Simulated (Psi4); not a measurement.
**CH2NOSn (SMILES O=C=[N][SnH2]): UHF/3-21G**

What is the vertical doublet–quartet gap of CH2NOSn at UHF/3-21G? 

Program for the calculation: Psi4 1.11.

2 further runs of the same task are left out: 2 set aside as unsound or not needed.

### 1 The structure to begin with

CH2NOSn has 6 atoms, charge 0, and is taken as a doublet. As SMILES, `O=C=[N][SnH2]`. The shape is that of a PBE0-D4/def2-TZVP optimisation.

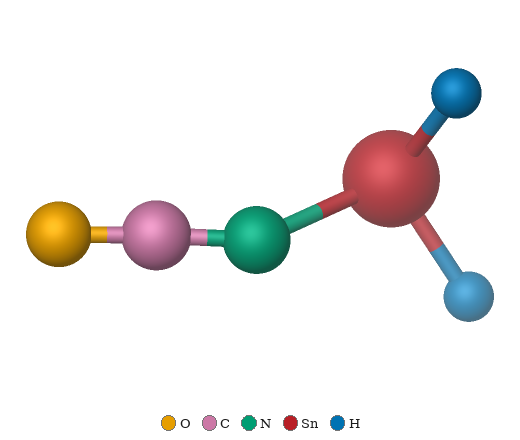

Viewed from a chosen angle; oxygen amber, carbon pink, nitrogen teal, tin red, hydrogen blue.

### 2 The energy at UHF/3-21G

Contents of ch2nosn.xyz:

```xyz
6
CH2NOSn
O      1.570300    -2.129800     1.227400
C      1.069400    -1.201300     0.724700
N      0.608600    -0.217300     0.215700
Sn    -1.068500     0.526400    -0.649600
H     -0.474600     1.299100    -2.067100
H     -1.663100     1.659000     0.502600
```

Contents of run_ase.py:

```python
import numpy as np
from ase.calculators.psi4 import Psi4
from ase.io import read

mol = read('ch2nosn.xyz')
calc = Psi4(atoms=mol, method='scf', basis='3-21G', memory='2200MB', num_threads=1, charge=0, multiplicity=2, label='psi4-calc', reference='uhf')
calc.psi4.set_options({'puream': True, 'e_convergence': 1e-09, 'd_convergence': 1e-08, 'scf_type': 'pk', 'maxiter': 100})
mol.calc = calc

print(f'energy: {mol.get_potential_energy():.6f} eV')
```

Command:

```sh
$ python run_ase.py
```

psi4-calc.dat:

```text
[...]
  Running in c1 symmetry.
[...]
  Nuclear repulsion =  282.966848168127683
[...]
  Multiplicity = 2
[...]
  Nalpha       = 37
  Nbeta        = 36
[...]
    Number of basis functions: 62
[...]
   @UHF iter   1: -6163.38758522718672   -3.76148e+00   1.06137e-02 ADIIS/DIIS
[...]
   @UHF iter  16: -6163.67288796635330   -4.54747e-12   9.16897e-09 DIIS
[...]
   @S^2 Observed:                7.518668476E-01
[...]
    Orbital Energies [Eh]
    ---------------------
    Alpha Occupied:
       1A   -1034.913768     2A   -156.257131     3A   -145.403455
       4A   -145.402349     5A   -145.402022     6A    -31.565487
       7A    -26.942068     8A    -26.939735     9A    -26.938811
      10A    -20.492467    11A    -19.107674    12A    -19.107155
      13A    -19.105962    14A    -19.105395    15A    -19.105245
      16A    -15.492700    17A    -11.336388    18A     -5.578902
      19A     -3.964345    20A     -3.959971    21A     -3.958903
      22A     -1.458573    23A     -1.450881    24A     -1.446620
      25A     -1.445447    26A     -1.442814    27A     -1.441532
      28A     -1.233744    29A     -0.746022    30A     -0.682423
      31A     -0.632138    32A     -0.630729    33A     -0.573091
      34A     -0.485569    35A     -0.438206    36A     -0.406144
[...]
  @UHF Final Energy: -6163.67288796635330
   => Energetics <=
    Nuclear Repulsion Energy =            282.9668481681276830
    One-Electron Energy =               -9063.9492764218521188
    Two-Electron Energy =                2617.3095402873714193
    Total Energy =                      -6163.6728879663533007
  UHF NO Occupations:
  HONO-2 :   35  A 1.9998052
  HONO-1 :   36  A 1.9994900
[...]
 Multipole Moments:
 ------------------------------------------------------------------------------------
     Multipole            Electronic (a.u.)      Nuclear  (a.u.)        Total (a.u.)
 ------------------------------------------------------------------------------------
 L = 1.  Multiply by 2.5417464519 to convert [e a0] to [Debye]
 Dipole X            :        -10.8215638            9.4406945           -1.3808693
 Dipole Y            :          6.1025210           -5.6303242            0.4721968
 Dipole Z            :         -6.5236738            5.7851497           -0.7385241
 Magnitude           :                                                    1.6356001
[...]
```

On the terminal:

```text
energy: -167722.082282 eV
```

Wall time 1.6 s (1 thread of AMD EPYC 9R45 (Zen 5), shared host); peak memory 0.22 GiB.

### 3 The quartet: energy and gradient at UHF/3-21G

Contents of input.dat:

```
memory 2200 MB

molecule {
  0 4
  O      1.570300    -2.129800     1.227400
  C      1.069400    -1.201300     0.724700
  N      0.608600    -0.217300     0.215700
  Sn    -1.068500     0.526400    -0.649600
  H     -0.474600     1.299100    -2.067100
  H     -1.663100     1.659000     0.502600
  symmetry c1
  no_reorient
  no_com
}

set {
  basis         3-21G
  reference     uhf
  puream        true
  e_convergence 1e-09
  d_convergence 1e-08
  scf_type      pk
  maxiter       100
}

e_tot, wfn = gradient("scf", return_wfn=True)
oeprop(wfn, "MAYER_INDICES", "MULLIKEN_CHARGES", "WIBERG_LOWDIN_INDICES", title="SCF")
```

Command:

```sh
$ psi4 -n 1 input.dat output.dat
```

output.dat, shortened:

```text
[...]
  Running in c1 symmetry.
[...]
  Nuclear repulsion =  282.966848168127683
[...]
  Multiplicity = 4
[...]
  Nalpha       = 38
  Nbeta        = 35
[...]
    Number of basis functions: 62
[...]
   @UHF iter   1: -6163.07076430742291   -3.44465e+00   1.10608e-02 ADIIS/DIIS
[...]
   @UHF iter  31: -6163.45745468190398   -3.63798e-11   9.37298e-09 DIIS
[...]
   @S^2 Observed:                3.888120849E+00
[...]
  @UHF Final Energy: -6163.45745468190398
   => Energetics <=
    Nuclear Repulsion Energy =            282.9668481681276830
    One-Electron Energy =               -9064.0109577226539841
    Two-Electron Energy =                2617.5866548726226029
    Total Energy =                      -6163.4574546819039824
  UHF NO Occupations:
  HONO-2 :   36  A 1.0000000
  HONO-1 :   37  A 1.0000000
[...]
 Multipole Moments:
 ------------------------------------------------------------------------------------
     Multipole            Electronic (a.u.)      Nuclear  (a.u.)        Total (a.u.)
 ------------------------------------------------------------------------------------
 L = 1.  Multiply by 2.5417464519 to convert [e a0] to [Debye]
 Dipole X            :         62.3923687          -61.0829404            1.3094284
 Dipole Y            :         -8.0212526            6.6344505           -1.3868021
 Dipole Z            :         35.5903618          -34.7089777            0.8813841
 Magnitude           :                                                    2.1011094
[...]
  -Total Gradient:
     Atom            X                  Y                   Z
    ------   -----------------  -----------------  -----------------
       1       -0.004871998412     0.042162806694    -0.016611892624
       2       -0.025597328991    -0.030681843001     0.002230697157
       3       -0.066085962464     0.027617494136    -0.035305963335
       4        0.111531046439    -0.042156279332     0.056596848351
       5       -0.010004599686     0.002346693326     0.000938879634
       6       -0.004971158315     0.000711128745    -0.007848569896
[...]
  Mulliken Charges: (a.u.)
   Center  Symbol    Alpha    Beta     Spin     Total
       1     O     4.52726  3.82275  0.70451 -0.35001
       2     C     2.27359  2.77147 -0.49788  0.95494
       3     N     4.18802  3.31000  0.87801 -0.49802
[...]
```

Run time: 2.4 s. Hardware: 1 thread of AMD EPYC 9R45 (Zen 5), shared host; peak memory 0.21 GiB.

### 4 What came out

Level: UHF/3-21G.

| quantity | value |
| --- | --- |
| doublet: total energy | -6163.67289 Eh |
| doublet: dipole moment | 4.16 D |
| doublet: HOMO energy (highest over α and β) | -8.93 eV |
| doublet: LUMO energy (lowest over α and β) | -0.30 eV |
| doublet: ⟨S²⟩ | 0.752 |
| quartet: total energy | -6163.45745 Eh |
| quartet: dipole moment | 5.34 D |
| quartet: HOMO energy (highest over α and β) | -3.57 eV |
| quartet: LUMO energy (lowest over α and β) | -1.90 eV |
| quartet: ⟨S²⟩ | 3.888 |
| quartet: largest force on an atom | 6.787 eV/Å |
| vertical energy of the quartet above the doublet | 5.862 eV |

At this shape the quartet lies 5.86 eV (566 kJ/mol) above the doublet. Relativity is left out (doublet) although the molecule holds a heavy atom. ⟨S²⟩ (quartet) is 3.89 where a pure quartet has 3.75: the reference is spin-contaminated. Mulliken charges (quartet) run from -0.50 on N3 to +0.95 on C2. Relativity is left out (quartet) although the molecule holds a heavy atom.
